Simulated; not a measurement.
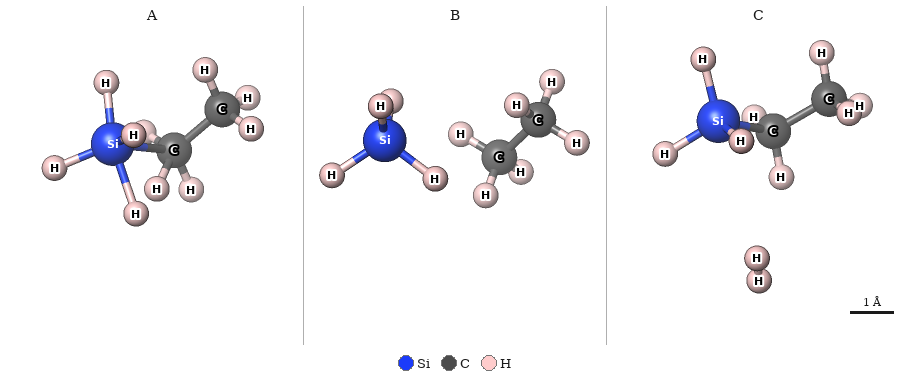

Three geometries of C2H10Si: a saddle point and the two relaxed ends that it joins, in shuffled order. Style: ball-and-stick. Shown at a tilt. Sticks join atoms that are closer than about 1.2 times the sum of their covalent radii (a little more with hydrogen).

Stationary points at PBE0-D4/def2-TZVP, single-point energies with CCSD(T)/CBS, CCSD(T), wB97M-V, SPW92 (LDA) (def2-TZVPP where no basis is named). The energies are electronic, without zero-point or thermal terms, and both ends are the relaxed geometries reached downhill from the saddle, with any fragments still in contact. CCSD(T)/CBS stands for a frozen-core estimate: MP2 correlation extrapolated from def2-TZVPP and def2-QZVPP, CCSD(T) minus MP2 from the smaller set.

Question: Which frame is the transition state, what reaction does it lead through, and what barrier is to be expected?

Answer: Frame A is the saddle point. Counted by bonded pieces, C holds C₂H₈Si + H₂ and B holds C₂H₆ + SiH₄. From C over the saddle to B, bonds form: H–Si (3.41 → 1.72 → 1.48 Å), C–H (3.84 → 1.36 → 1.09 Å). Bonds break: C–Si (1.88 → 2.18 → 4.10 Å), H–H (0.75 → 1.14 → 2.88 Å). The saddle has one imaginary mode, 1579i cm⁻¹. The end B keeps a soft imaginary mode of 47i cm⁻¹, so it isn't quite a minimum. With CCSD(T)/CBS the barrier is 3.16 eV from C and 3.49 eV from B, and B lies 0.33 eV below C.

```csv
level,barrier from C (eV),barrier from B (eV),B less C (eV)
CCSD(T)/CBS,3.16,3.49,−0.33
CCSD(T),3.18,3.55,−0.37
wB97M-V,3.11,3.45,−0.34
SPW92 (LDA),2.39,2.69,−0.31
```

Against CCSD(T)/CBS, CCSD(T) comes closest on the barrier from C (+0.03 eV) and SPW92 (LDA) misses most (−0.77 eV).

Limits of the set-up: the start holds two separate molecules, 2.8 Å apart at their closest, whose relative position is a soft coordinate.

Timing: 12 of the runs behind this (inputs of 13 atoms) needed 0.75 to 76 s of wall time each (median 19 s), on 4 threads of Intel Xeon Platinum 8488C. Among them: wB97M-V/def2-TZVPP (3 runs), 3.5 to 3.8 s each; CCSD(T)/def2-TZVPP (3 runs), 35 to 37 s each; PBE0-D4/def2-TZVP vibrational analysis (3 runs), 68 to 76 s each. Launch command: `dft run in.yaml --threads 4 --pin off --events-out ev --progress --plain --max-ram 9574MiB`. The times give a sense of scale, and aren't a controlled comparison. The hosts were shared with other jobs. The program was a development build.
